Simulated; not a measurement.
**Run report: TiSiN₂H₈ClF, geometry relaxation (part 1 of 2)**

- system: TiSiN₂H₈ClF
- method: RKS PBE/def2-SVP

The input holds or restrains some coordinates. It belongs to a series of runs on one base structure; here: pulled along the bonds that form and break, towards end A. Figures and captions count atoms from 1; the log counts them from 0 in places.

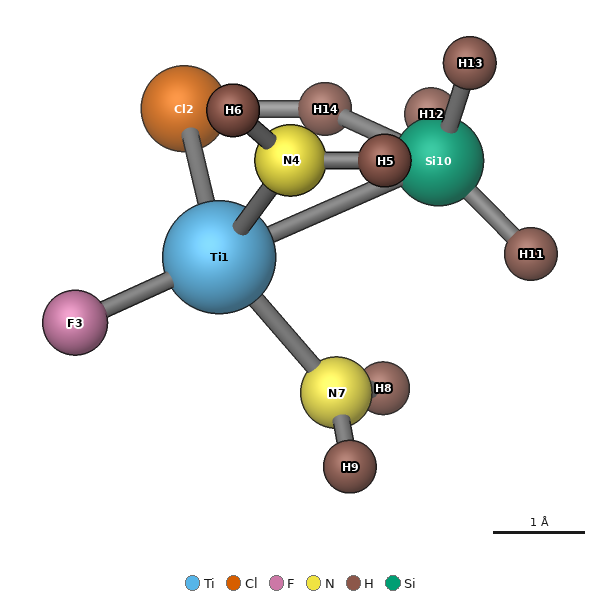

*The starting structure (ball-and-stick view, seen at a tilt; atoms are numbered from 1 in the order of the input). Sticks mark near contacts.*

Bond lengths as drawn: Cl–H 1.61 Å, Cl–Ti 2.72 Å, F–Ti 1.83 Å, H–N 1.06 Å, H–Si 1.46 to 1.72 Å, N–Ti 2.06 Å and Si–Ti 2.76 Å.

### Results in brief

```csv
quantity,value
outcome,converged under the restraints of the input
total energy,−49312.7763 eV
mean-field energy,−49312.7763 eV
"largest force (length of the vector) at the end, held atoms and coordinates included",1.075 eV/Å
hardware,"4 threads of Intel Xeon (Sapphire Rapids), 32 GiB of memory available, shared host"
wall time,35 s (CPU time 2.1 min)
peak memory,0.26 GiB
```

### Input
```yaml
crystal:
  periodic: [false, false, false]
  atoms:
    - { symbol: Ti, position_ang: [0.0, 0.0, 0.0] }
    - { symbol: Cl, position_ang: [0.0, 0.0, 2.72] }
    - { symbol: F, position_ang: [1.7257, 0.0, -0.6094] }
    - { symbol: "N", position_ang: [-0.9703, 1.681, -0.686] }
    - { symbol: H, position_ang: [-1.9904, 1.6258, -0.9687] }
    - { symbol: H, position_ang: [-0.4498, 2.6017, -0.7565] }
    - { symbol: "N", position_ang: [-0.9703, -1.681, -0.686] }
    - { symbol: H, position_ang: [-1.5052, -2.2973, -0.0095] }
    - { symbol: H, position_ang: [-0.9349, -1.9302, -1.7156] }
    - { symbol: Si, position_ang: [-2.6192, 0.0, 0.8703] }
    - { symbol: H, position_ang: [-3.4072, -0.9102, 0.0444] }
    - { symbol: H, position_ang: [-2.6704, -0.4389, 2.2618] }
    - { symbol: H, position_ang: [-3.1675, 1.3491, 0.7657] }
    - { symbol: H, position_ang: [-1.5248, 0.0, 2.1941] }
basis:
  gaussian: { orbitals: def2-SVP }
hamiltonian:
  xc: pbe
relax:
  f_tol: 0.15
  max_steps: 25
  restrain:
    - { distance: [0, 9], at: 3.66, k: 30.0 }
    - { distance: [13, 1], at: 2.57, k: 30.0 }
    - { distance: [0, 1], at: 2.37, k: 30.0 }
    - { distance: [13, 9], at: 1.46, k: 30.0 }
```

Run as:
```bash
dft run input.yaml --threads 4 --pin off --max-ram 5120MiB --backend cpu --events-out ev --progress --plain --runs-dir out
```

### Log
```
The last accepted step is kept in [file] (removed where the run ends without a failure and the disk answers)
Engine: dft, x86_64-unknown-linux-gnu
Functional definition: PBE
  parameter kappa = 0.804
  parameter beta = 0.06672455060314922
  exchange = pbe_x(kappa = kappa, mu = beta*pi^2/3)
  correlation = pbe_c(beta = beta)
1727 factors; their error is unknown
mean field evaluation 1: about -49286.9847 eV, gradient 9.9e1 eV
mean field evaluation 2: about -48754.7838 eV, gradient 4.1e2 eV
mean field evaluation 4: about -49059.3396 eV, gradient 3.5e2 eV
mean field evaluation 8: about -49308.4022 eV, gradient 3.8e-1 eV
mean field evaluation 16: about -49307.3904 eV, gradient 5.5e0 eV
mean field -49308.40267007 eV, -1812.0503756894 hartree, gradient 2.7e-5 eV, S^2 0.000000; 2 other end points of the search recorded, 0 dependent functions left out
the calculation of the forces begins
reference -49308.40276275 eV, -1812.0503790954 hartree; 42, 42 occupied and 107, 107 virtual orbitals, 1727 factors
relax step   1: F+E_penalty+E_count = -49308.40267007 eV  Δ(F+E_penalty+E_count) = +0.000e0 eV  max|allowed force component| = 2.680e0 eV/Å  E_restraint = 28.72209921 eV  max|allowed force component, restraints' pulls added| = 3.059e1 eV/Å  Δτ_max = 0.0000 Å  (88 SCF iters, accepted)
  distance Ti 0 - Si 9 = 2.7600 Å
  distance H 13 - Cl 1 = 1.6129 Å
  distance Ti 0 - Cl 1 = 2.7200 Å
  distance H 13 - Si 9 = 1.7176 Å
these checks for a lower state are left out or cut short: starts, cluster_reference, orbital_swaps, neighbouring_geometries, increment
1727 factors; their error is unknown
mean field -49307.93153185 eV, -1812.0330616789 hartree, gradient 2.3e-5 eV, S^2 0.000000; 0 other end points of the search recorded, 0 dependent functions left out
[... from here on the field's lines of each further geometry are left out, up to the last ...]
relax step   2: F+E_penalty+E_count = -49307.93153185 eV  Δ(F+E_penalty+E_count) = +4.711e-1 eV  max|allowed force component| = 4.686e0 eV/Å  E_restraint = 12.50775167 eV  max|allowed force component, restraints' pulls added| = 1.844e1 eV/Å  Δτ_max = 0.1950 Å  (42 SCF iters, accepted)
relax step   3: F+E_penalty+E_count = -49307.91469582 eV  Δ(F+E_penalty+E_count) = +1.684e-2 eV  max|allowed force component| = 5.860e0 eV/Å  E_restraint = 3.68629571 eV  max|allowed force component, restraints' pulls added| = 9.753e0 eV/Å  Δτ_max = 0.1949 Å  (43 SCF iters, accepted)
relax step   4: F+E_penalty+E_count = -49308.95347722 eV  Δ(F+E_penalty+E_count) = -1.039e0 eV  max|allowed force component| = 4.694e0 eV/Å  E_restraint = 0.52072749 eV  max|allowed force component, restraints' pulls added| = 4.030e0 eV/Å  Δτ_max = 0.1949 Å  (43 SCF iters, accepted)
relax step   5: F+E_penalty+E_count = -49310.55509420 eV  Δ(F+E_penalty+E_count) = -1.602e0 eV  max|allowed force component| = 2.095e0 eV/Å  E_restraint = 0.09460120 eV  max|allowed force component, restraints' pulls added| = 2.386e0 eV/Å  Δτ_max = 0.1950 Å  (41 SCF iters, accepted)
relax step   6: F+E_penalty+E_count = -49311.44809519 eV  Δ(F+E_penalty+E_count) = -8.930e-1 eV  max|allowed force component| = 1.640e0 eV/Å  E_restraint = 0.06842864 eV  max|allowed force component, restraints' pulls added| = 2.127e0 eV/Å  Δτ_max = 0.1972 Å  (35 SCF iters, accepted)
relax step   7: F+E_penalty+E_count = -49312.05121502 eV  Δ(F+E_penalty+E_count) = -6.031e-1 eV  max|allowed force component| = 1.156e0 eV/Å  E_restraint = 0.04349672 eV  max|allowed force component, restraints' pulls added| = 1.156e0 eV/Å  Δτ_max = 0.1948 Å  (34 SCF iters, accepted)
relax step   8: F+E_penalty+E_count = -49312.43031269 eV  Δ(F+E_penalty+E_count) = -3.791e-1 eV  max|allowed force component| = 9.493e-1 eV/Å  E_restraint = 0.01979468 eV  max|allowed force component, restraints' pulls added| = 7.265e-1 eV/Å  Δτ_max = 0.1949 Å  (32 SCF iters, accepted)
relax step   9: F+E_penalty+E_count = -49312.57527367 eV  Δ(F+E_penalty+E_count) = -1.450e-1 eV  max|allowed force component| = 9.657e-1 eV/Å  E_restraint = 0.01409657 eV  max|allowed force component, restraints' pulls added| = 5.404e-1 eV/Å  Δτ_max = 0.2000 Å  (39 SCF iters, accepted)
relax step  10: F+E_penalty+E_count = -49312.67078254 eV  Δ(F+E_penalty+E_count) = -9.551e-2 eV  max|allowed force component| = 1.070e0 eV/Å  E_restraint = 0.02033447 eV  max|allowed force component, restraints' pulls added| = 1.070e0 eV/Å  Δτ_max = 0.1938 Å  (39 SCF iters, accepted)
relax step  11: F+E_penalty+E_count = -49312.71587772 eV  Δ(F+E_penalty+E_count) = -4.510e-2 eV  max|allowed force component| = 9.131e-1 eV/Å  E_restraint = 0.01880927 eV  max|allowed force component, restraints' pulls added| = 1.683e-1 eV/Å  Δτ_max = 0.2000 Å  (39 SCF iters, accepted)
relax step  12: F+E_penalty+E_count = -49312.74217988 eV  Δ(F+E_penalty+E_count) = -2.630e-2 eV  max|allowed force component| = 8.605e-1 eV/Å  E_restraint = 0.02396210 eV  max|allowed force component, restraints' pulls added| = 2.474e-1 eV/Å  Δτ_max = 0.2000 Å  (33 SCF iters, accepted)
relax step  13: F+E_penalty+E_count = -49312.75899188 eV  Δ(F+E_penalty+E_count) = -1.681e-2 eV  max|allowed force component| = 9.057e-1 eV/Å  E_restraint = 0.02543873 eV  max|allowed force component, restraints' pulls added| = 2.705e-1 eV/Å  Δτ_max = 0.1223 Å  (34 SCF iters, accepted)
relax step  14: F+E_penalty+E_count = -49312.77139569 eV  Δ(F+E_penalty+E_count) = -1.240e-2 eV  max|allowed force component| = 9.549e-1 eV/Å  E_restraint = 0.02392825 eV  max|allowed force component, restraints' pulls added| = 2.549e-1 eV/Å  Δτ_max = 0.1890 Å  (33 SCF iters, accepted)
relax step  15: F+E_penalty+E_count = -49312.77381075 eV  Δ(F+E_penalty+E_count) = -2.415e-3 eV  max|allowed force component| = 9.508e-1 eV/Å  E_restraint = 0.01953706 eV  max|allowed force component, restraints' pulls added| = 2.101e-1 eV/Å  Δτ_max = 0.0562 Å  (33 SCF iters, accepted)
the calculation of the forces begins
reference -49312.77634231 eV, -1812.2111051797 hartree; 42, 42 occupied and 107, 107 virtual orbitals, 1727 factors
relax step  16: F+E_penalty+E_count = -49312.77624501 eV  Δ(F+E_penalty+E_count) = -2.434e-3 eV  max|allowed force component| = 9.616e-1 eV/Å  E_restraint = 0.02130044 eV  max|allowed force component, restraints' pulls added| = 1.300e-1 eV/Å  Δτ_max = 0.0839 Å  (34 SCF iters, accepted)
```

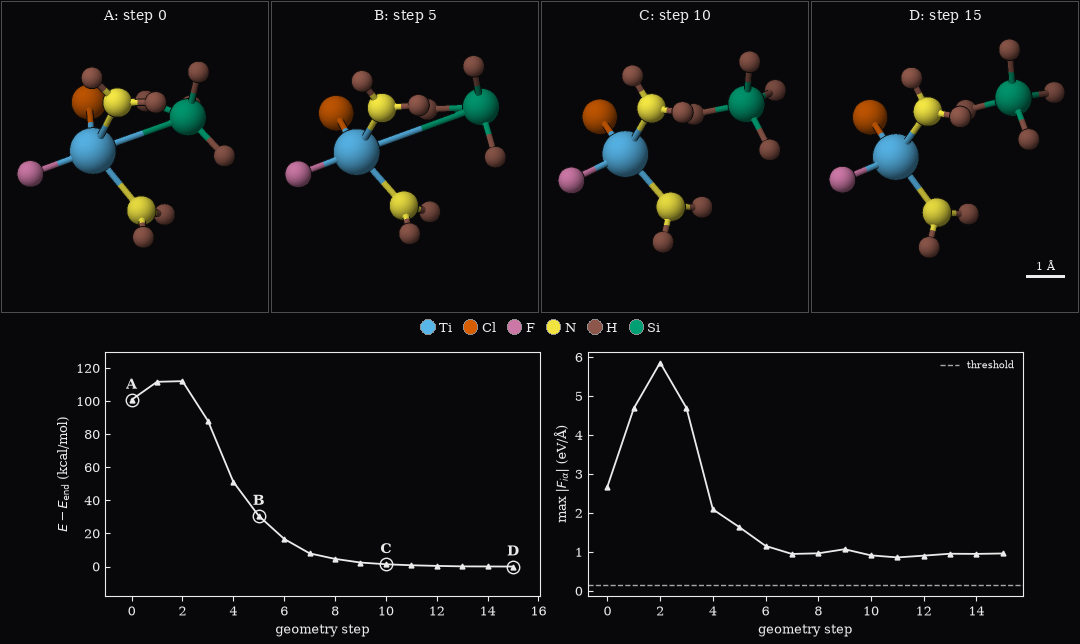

*Frames of the restrained relaxation (ball-and-stick view, seen at a tilt) above the curves, on which the letters mark them (the first geometry is step 0 here and step 1 in the log).*

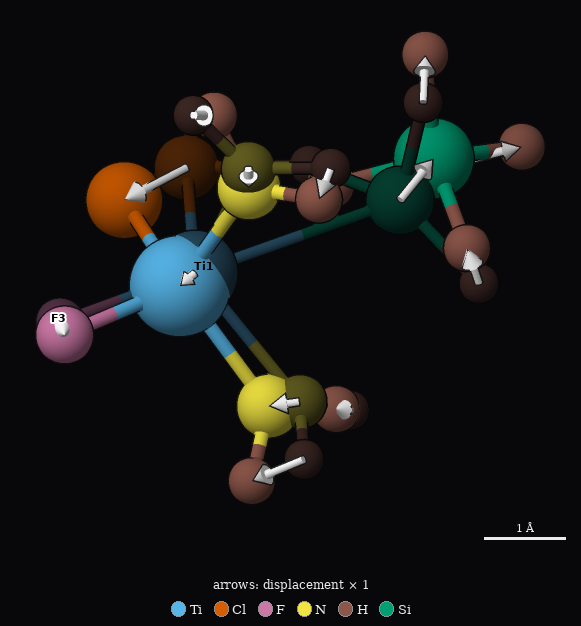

*Start (faint) and end (solid) with the displacements as white arrows, at true length (ball-and-stick view, seen at a tilt). The two geometries are laid on each other by the best rigid fit.*

After 15 geometry steps the energy has fallen by 100.9 kcal/mol. Largest force component: 2.7 eV/Å at the start, 0.96 eV/Å at the end. The largest move after the best rigid fit is that of H12, 1.47 Å. Largest moves by element: H 1.47 Å, Cl 1.00 Å, Si 0.75 Å, F 0.50 Å, N 0.39 Å, Ti 0.26 Å. Among the contacts that change: Cl2–H14 1.613 → 2.576 Å, Ti1–Si10 2.760 → 3.669 Å, Ti1–Cl2 2.720 → 2.338 Å, Si10–H14 1.718 → 1.476 Å. Bonds break: Ti1–Si10 (2.76 → 3.67 Å). Among the angles that change: H12–Si10–H14 44.6° → 109.7°, H11–Si10–H14 141.3° → 110.4°, H5–N4–H6 120.0° → 110.4°. (Atoms are counted from 1 in the order of the input.)

```
  distance Ti 0 - Si 9 = 3.6685 Å
  distance H 13 - Cl 1 = 2.5756 Å
  distance Ti 0 - Cl 1 = 2.3375 Å
  distance H 13 - Si 9 = 1.4762 Å
1727 factors; their error is unknown
mean field -49312.77624501 eV, -1812.2111016037 hartree, gradient 1.0e-5 eV, S^2 0.000000; 1 other end points of the search recorded, 0 dependent functions left out
the calculation of the forces begins
reference -49312.77634231 eV, -1812.2111051797 hartree; 42, 42 occupied and 107, 107 virtual orbitals, 1727 factors
Total energy: -49312.77634231 eV, -1812.2111051797 hartree
Atom 0 at     0.209909    -0.045330    -0.146010 Å, force     0.480632    -0.016956     0.961584 eV/Å
Atom 1 at     0.807662     0.049942     2.111804 Å, force    -0.091488    -0.017081    -0.956037 eV/Å
Atom 2 at     1.667645     0.121421    -1.103823 Å, force     0.043796     0.007557    -0.029225 eV/Å
Atom 3 at    -0.937590     1.375372    -0.591879 Å, force    -0.029749    -0.111057    -0.032354 eV/Å
Atom 4 at    -1.793173     1.334995    -1.155117 Å, force    -0.014253     0.019803     0.016539 eV/Å
Atom 5 at    -0.702927     2.350232    -0.365878 Å, force     0.005982     0.013339    -0.011291 eV/Å
Atom 6 at    -0.562595    -1.651038    -0.692637 Å, force    -0.078187     0.118745    -0.024547 eV/Å
Atom 7 at    -1.336539    -2.136935    -0.223113 Å, force     0.031840     0.019015     0.004066 eV/Å
Atom 8 at    -0.207062    -2.211802    -1.475742 Å, force     0.016032    -0.023929    -0.002005 eV/Å
Atom 9 at    -3.102826     0.170065     1.415251 Å, force    -0.640913     0.127366    -0.083493 eV/Å
Atom 10 at    -3.352770    -0.409608     0.049432 Å, force    -0.010589    -0.013657    -0.028060 eV/Å
Atom 11 at    -4.129170    -0.422235     2.345715 Å, force    -0.005683    -0.009995     0.016706 eV/Å
Atom 12 at    -3.297677     1.656337     1.374558 Å, force     0.003918     0.029831     0.011277 eV/Å
Atom 13 at    -1.747188    -0.181417     1.882040 Å, force     0.288662    -0.142982     0.156840 eV/Å
Dipole moment:    -0.469373    -0.102037    -0.521284 e Å
```

### Trajectory as extended XYZ (Å, eV, eV/Å), 16 frames, from step=1 to step=16
```
14
Properties=species:S:1:pos:R:3:forces:R:3 step=1 energy=-49308.40267
Ti    0.0000    0.0000    0.0000   -2.6799   0.2103  -1.0527
Cl    0.0000    0.0000    2.7200    0.2507   0.2334  -0.5408
F     1.7257    0.0000   -0.6094   -0.7918  -0.0107   0.5698
N    -0.9703    1.6810   -0.6860    1.3628  -1.5002   0.3630
H    -1.9904    1.6258   -0.9687    1.5413   0.7775   0.1352
H    -0.4498    2.6017   -0.7565   -1.0397  -0.9333  -0.2169
N    -0.9703   -1.6810   -0.6860    1.3152   1.3655   0.4453
H    -1.5052   -2.2973   -0.0095    0.4580   0.5631  -1.5417
H    -0.9349   -1.9302   -1.7156   -0.0901  -0.2728   1.4063
Si   -2.6192    0.0000    0.8703    0.7209   0.4131  -1.4483
H    -3.4072   -0.9102    0.0444   -0.6661  -0.6334  -0.0506
H    -2.6704   -0.4389    2.2618   -1.1781  -0.4213   1.8058
H    -3.1675    1.3491    0.7657   -0.6816   0.6504   0.3402
H    -1.5248    0.0000    2.1941    1.4785  -0.4416  -0.2145
14
Properties=species:S:1:pos:R:3:forces:R:3 step=2 energy=-49307.93153
Ti    0.1315    0.0016    0.0260   -4.6859   0.0675   0.0257
Cl    0.1739    0.0030    2.6675    0.5441   0.1141  -1.0658
F     1.7562   -0.0001   -0.6163    0.3934   0.0030  -0.0742
N    -0.9503    1.6596   -0.6799    1.5175  -1.4680   0.4716
H    -1.9705    1.6307   -0.9656    1.5506   0.4321   0.1955
H    -0.4592    2.5908   -0.7585   -0.8477  -0.8211  -0.1375
N    -0.9503   -1.6609   -0.6781    1.4913   1.4255   0.5753
H    -1.4988   -2.2880   -0.0255    0.5676   0.6382  -1.2584
H    -0.9338   -1.9309   -1.7000   -0.0226  -0.1396   1.2621
Si   -2.7848    0.0030    0.9419    0.7796   0.5566  -1.3098
H    -3.4242   -0.9237    0.0404   -0.4281  -0.8305  -0.2358
H    -2.6919   -0.4483    2.2976   -1.9743  -0.8168   2.6003
H    -3.1844    1.3684    0.7710   -0.8127   1.0546   0.3307
H    -1.6977   -0.0049    2.1041    1.9271  -0.2155  -1.3798
```
